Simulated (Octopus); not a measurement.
**AlFH3Sb (SMILES [F][AlH][SbH2]), step by step**

We compute energy and forces (PZ81 LDA), then the polarisability (PZ81 LDA) of AlFH3Sb. 

The results are computed with Octopus 16.4.

## (1) The structure to begin with

AlFH3Sb: 6 atoms, total charge 0, spin state singlet. As SMILES, `[F][AlH][SbH2]`. The shape is that of a PBE0-D4/def2-TZVP optimisation.

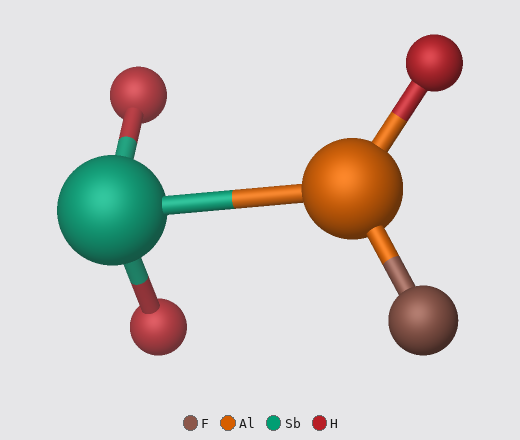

The structure, seen from a chosen angle (fluorine brown, aluminium orange, antimony teal, hydrogen red).

## (2) Energy and gradient at PZ81 LDA (scalar, in the pseudopotentials, sg15 potentials, box margin 4 angstrom, extra states 0, grid spacing 0.19 angstrom, mix field default) (run 1)

Started as:

```bash
$ OMP_NUM_THREADS=1 octopus > gs.log
```

Output:

```text
Version                : 16.4
************************** Calculation Mode **************************
Input: [CalculationMode = gs]
Input: [SpinComponents = unpolarized]
******************************* Space ********************************
Octopus will run in 3 dimension(s).
Octopus will treat the system as periodic in 0 dimension(s).
Input: [AllElectronType = no]
Input: [PseudopotentialSet = sg15]
Reading Coordinates from Coordinates block
****************************** Species *******************************
  Species 'F'
    type             : pseudopotential
    file format      : UPF2
    valence charge   : 7.0
    atomic number    :   9
    form on file     : kleinman-bylander
    lmax             : 1
    llocal           : -1
    projectors per l : 2
    total projectors : 4
    application form : kleinman-bylander
    orbitals         :  0
    bound orbitals   :  0
  Species 'Al'
    type             : pseudopotential
    file format      : UPF2
    valence charge   : 11.0
    atomic number    :  13
    form on file     : kleinman-bylander
    lmax             : 1
    llocal           : -1
    projectors per l : 2
    total projectors : 4
    application form : kleinman-bylander
    orbitals         :  0
    bound orbitals   :  0
  Species 'Sb'
    type             : pseudopotential
    file format      : UPF2
[... 106 lines left out ...]
** Warning:
[... 25 lines left out ...]
Converged eigenvectors: 0
[... 6 lines left out ...]
  [output of 1 eigenvalues skipped: maximum error = 3.4E+00]
[... 10 lines left out ...]
#  State  Eigenvalue [eV]  Occupation    Error
[... 5 lines left out ...]
  [output of 1 eigenvalues skipped: maximum error = 5.1E-01]
[... 79 lines left out ...]
Converged eigenvectors: 0
#  State  Eigenvalue [eV]  Occupation    Error
[... 5 lines left out ...]
  [output of 1 eigenvalues skipped: maximum error = 1.3E-07]
[... 10 lines left out ...]
#  State  Eigenvalue [eV]  Occupation    Error
[... 5 lines left out ...]
  [output of 1 eigenvalues skipped: maximum error = 9.3E-08]
[... 6 lines left out ...]
Info: SCF converged in   27 iterations
[... 1 line left out ...]
**   Some of the states are not fully converged!
[... 1 line left out ...]
Octopus emitted 4 warnings.
```

Run time: 70 s. Hardware: 1 thread of Intel Xeon at 2.70GHz, shared host; peak memory 0.12 GiB.

## (3) The response to a field at PZ81 LDA (scalar, in the pseudopotentials, sg15 potentials, box margin 4 angstrom, extra states 0, frequencies ev (0) eV, grid spacing 0.19 angstrom) (run 2)

Started as:

```bash
$ OMP_NUM_THREADS=1 octopus > em_resp.log
```

Output:

```text
Version                : 16.4
************************** Calculation Mode **************************
Input: [CalculationMode = em_resp]
Input: [SpinComponents = unpolarized]
******************************* Space ********************************
Octopus will run in 3 dimension(s).
Octopus will treat the system as periodic in 0 dimension(s).
Input: [AllElectronType = no]
Input: [PseudopotentialSet = sg15]
Reading Coordinates from Coordinates block
****************************** Species *******************************
  Species 'F'
    type             : pseudopotential
    file format      : UPF2
    valence charge   : 7.0
    atomic number    :   9
    form on file     : kleinman-bylander
    lmax             : 1
    llocal           : -1
    projectors per l : 2
    total projectors : 4
    application form : kleinman-bylander
    orbitals         :  0
    bound orbitals   :  0
  Species 'Al'
    type             : pseudopotential
    file format      : UPF2
    valence charge   : 11.0
    atomic number    :  13
    form on file     : kleinman-bylander
    lmax             : 1
    llocal           : -1
    projectors per l : 2
    total projectors : 4
    application form : kleinman-bylander
    orbitals         :  0
    bound orbitals   :  0
  Species 'Sb'
    type             : pseudopotential
    file format      : UPF2
[... 46 lines left out ...]
** Warning:
[... 61 lines left out ...]
** Warning:
[... 11 lines left out ...]
** Warning:
[... 9 lines left out ...]
** Warning:
[... 1 line left out ...]
** Warning:
[... 1 line left out ...]
** Warning:
[... 120 lines left out ...]
Info: SCF for response converged in   13 iterations.
[... 127 lines left out ...]
Info: SCF for response converged in   14 iterations.
[... 129 lines left out ...]
Info: SCF for response converged in   14 iterations.
[... 2 lines left out ...]
Octopus emitted 4 warnings.
[... 3 lines left out ...]
  or contact the octopus developers for details.
```

Run time: 1.9 min. Hardware: 1 thread of Intel Xeon at 2.70GHz, shared host; peak memory 0.18 GiB.

## (4) Outcome

| quantity | value |
| --- | --- |
| run 1, PZ81 LDA: total energy | -164.99876 Eh |
| run 1, PZ81 LDA: dipole moment | 1.46 D |
| run 1, PZ81 LDA: HOMO energy | -6.34 eV |
| run 2, PZ81 LDA: mean static polarisability | 77.9 bohr³ |
